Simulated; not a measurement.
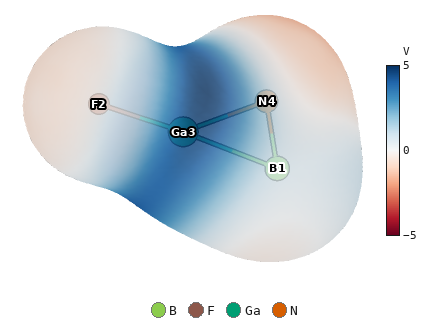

The picture shows: BFGaN (SMILES [F][Ga]1[B]=[N]1). The molecular electrostatic potential painted on the density surface at 0.004 e/bohr³, seen at a tilt; the colour scale runs from red (negative) to blue (positive).

Geometry: PBE0-D3(BJ)/def2-SVP.

Method: isolated molecule in a Gaussian basis; Kohn-Sham density functional theory, functional PBE0.

Describe the electrostatic potential map.

The most negative region (about −1.7 V) lies over N4, the most positive (about +4.8 V) over Ga3. N4 is a likely acceptor of a hydrogen bond.

Run time: the run behind this (4 atoms in its input) took 12 s of wall time on one thread of Intel Xeon at 2.5 GHz (Skylake/Cascade Lake). The host was shared, and the program was a development build.
